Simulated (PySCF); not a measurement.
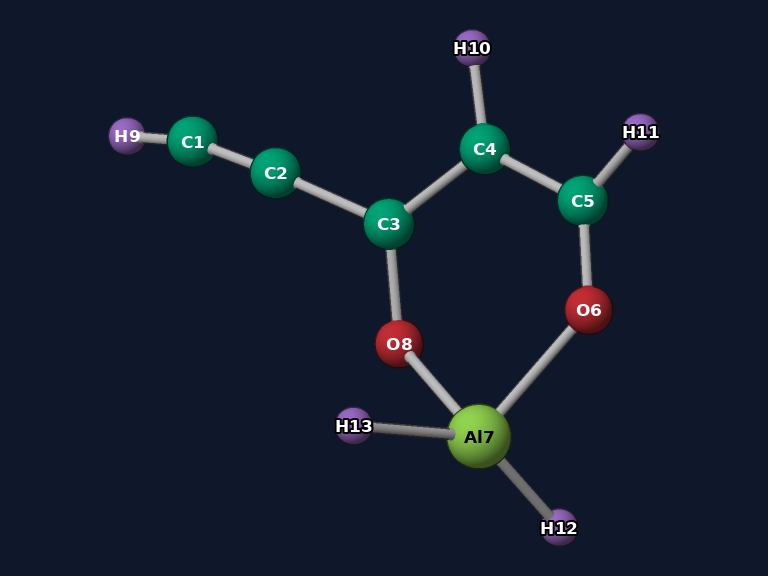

The questions are on isotropic NMR shieldings of the C atoms. Geometry: a frame of a GFN2-xTB molecular-dynamics simulation, not a minimum. Method: GIAO PBE0/pcSseg-1 NMR shielding, non-relativistic, gas phase (PySCF 2.14.0).

### Which C atom is the most shielded (lowest chemical shift)?

C2 (93.0 ppm).

### Which C atom is the least shielded (highest chemical shift)?

C3 (−1.3 ppm).

### How wide is the range of C shifts?

94.3 ppm.

List the isotropic NMR shieldings of the C atoms.

| atom | σ (ppm) |
| --- | --- |
| C1 | 90.1 |
| C2 | 93.0 |
| C3 | −1.3 |
| C4 | 70.4 |
| C5 | 7.3 |

The PBE0/pcSseg-1 NMR shielding run behind this (13 atoms in its input) took 58 s of wall time on one thread (processor not recorded).
